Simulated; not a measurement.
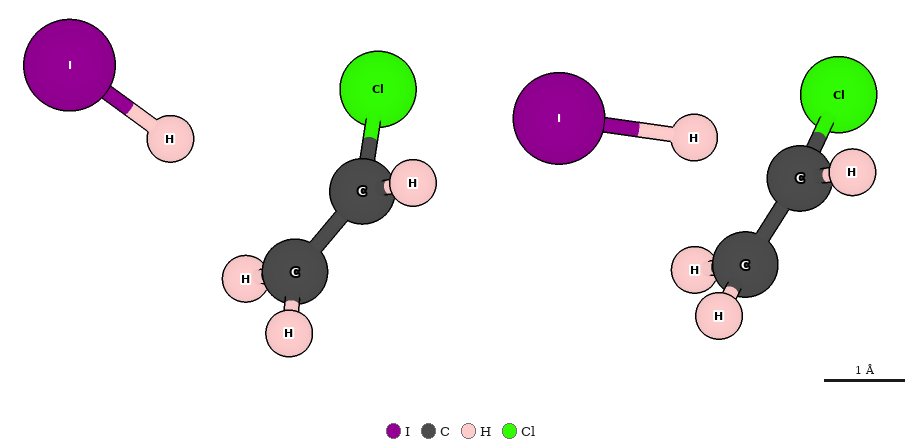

Two geometries of C$_{2}$H$_{4}$ClI (started from a transition state, displaced along its imaginary mode), drawn at one scale. One is the start of a relaxation, the other its converged end. The picture is a ball-and-stick view, seen at a tilt.

All numbers below come from RKS PBE0-D4/def2-TZVP. Settings: force threshold 0.005 eV/Å; at most 200 steps.

Question: Which one is relaxed?

Answer: The left one is the relaxed one. The largest move after the best rigid fit is that of an H atom, 0.80 Å. Largest moves by element: H 0.80 Å, I 0.78 Å, C 0.34 Å, Cl 0.09 Å. Among the contacts that change: C–H 1.526 → 2.599 Å, C–I 3.240 → 4.156 Å, C–I 3.180 → 4.053 Å, H–I 1.745 → 1.618 Å. Bond angles that change, for instance: H–C–H 114.4° → 118.5°, C–C–H 120.9° → 123.4°, H–C–C 119.8° → 122.1°. The energy falls by 24.7 kcal/mol in 13 geometry steps. Largest force component: 3.5 eV/Å at the start, 0.0037 eV/Å at the end.

Time and hardware: the PBE0-D4/def2-TZVP run behind this (8 atoms in its input) needed 19 s (wall time) on 4 threads of Intel Xeon 6975P-C. Command: `dft run in.yaml --threads 4 --pin off --events-out ev --progress --plain --max-ram 9574MiB`. The host was shared, and the program was a development build.
